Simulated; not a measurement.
# GeH2O···H2O: what the fields show

```xyz
7

Ge    0.0190   -0.6480    0.7273
O     0.1238    1.1274   -0.7058
O     0.7520   -1.5566   -0.4809
H     0.5851    0.4465   -1.2689
H     0.7930   -0.0110    1.9270
H    -1.5338   -0.6208    0.9554
H    -0.7390    1.2623   -1.1542
```

Level of theory: RKS BLYP/def2-SVP.

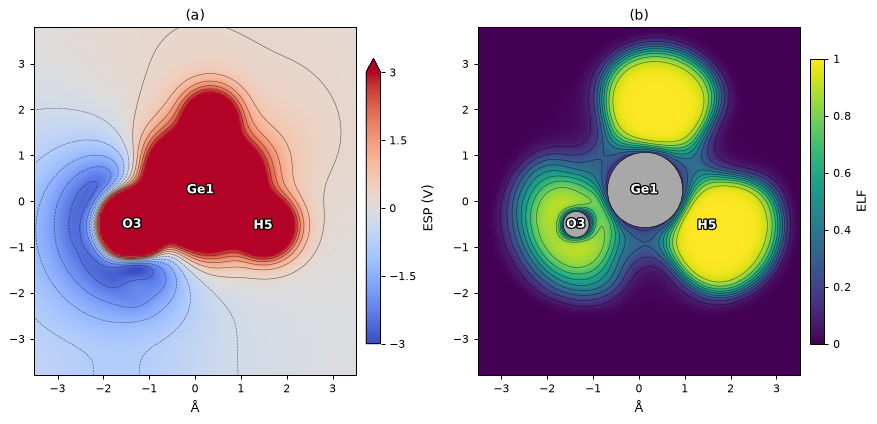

Figure 1. (a) electrostatic potential; (b) electron localisation function on the plane of atoms O3, Ge1 and H5. Grey discs cover the atomic cores in the ELF map.

### Interpret the plot.

Atoms in the plane: Ge, O and H.
Ge–O (1.68 Å): the ELF peaks at about 0.75 in the valence shell of O, 0.6 Å from its nucleus, and is about 0.30 at the midpoint.
Ge–H (1.56 Å): the ELF climbs to about 1 towards the hydrogen.
The ELF also peaks beside O3, away from the bonds: lone-pair regions.
Outside the dense part of the complex the potential is most negative (−2.8 V) near O3.

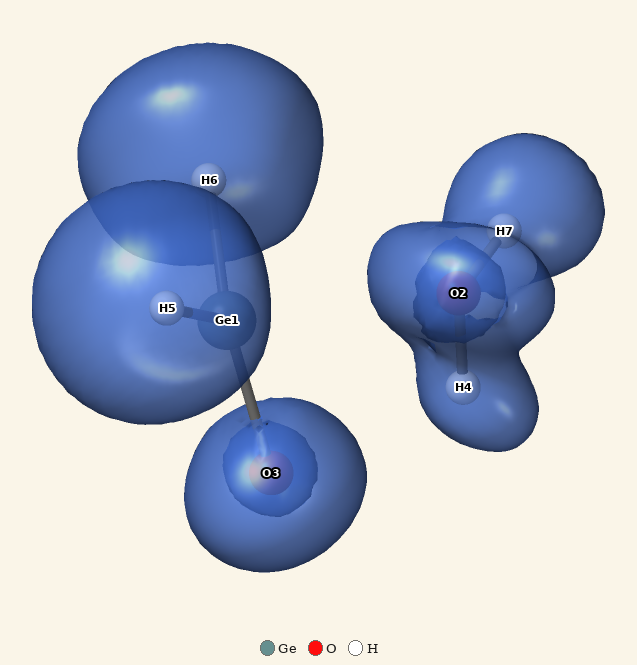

Figure 2. Isosurface of the electron localisation function at 0.75 (blue), seen across its widest extent. Only the valence region is drawn (cores and ρ < 0.01 e/Å³ removed).

### Describe the localisation domains.

The surface consists of two regions around hydrogen nuclei, one region wrapped around O (its valence shell) and one joined region spread over several atoms (H, O), in which their bonds and any lone pairs are merged. Profiles from the grid: Ge1···O2 (2.28 Å): the ELF peaks at about 0.90 in the valence shell of O, 0.6 Å from its nucleus, and is about 0.20 at the midpoint.

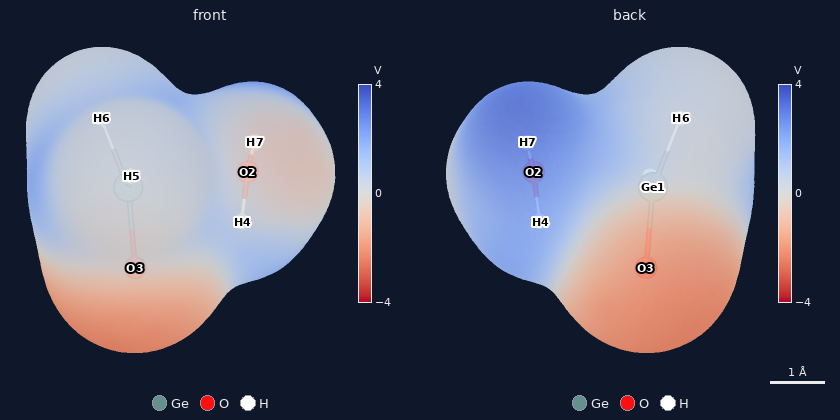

Figure 3. The molecular electrostatic potential painted on the density surface at 0.002 e/bohr³, seen from the front and from behind; the colour scale runs from red (negative) to blue (positive).

### Which sites attract a positive test charge, and which a negative one?

A positive charge is drawn to the negative regions and a negative charge to the positive ones. The most negative region (about −2.3 V, or −53 kcal/mol for a unit charge) lies over O3, the most positive (about +3.1 V, or +71 kcal/mol for a unit charge) over H7. O3 is a likely acceptor of a hydrogen bond.

Time and hardware: the BLYP/def2-SVP relaxation behind this (7 atoms in its input) took 11 s of wall time on 2 threads of Arm Neoverse V1, with a peak memory of 0.14 GiB. The command was `dft run input.yaml --threads 2 --pin off --max-ram 3072MiB --backend cpu --events-out ev --progress --plain --runs-dir out`. The host was shared with other jobs. The program was a development build.
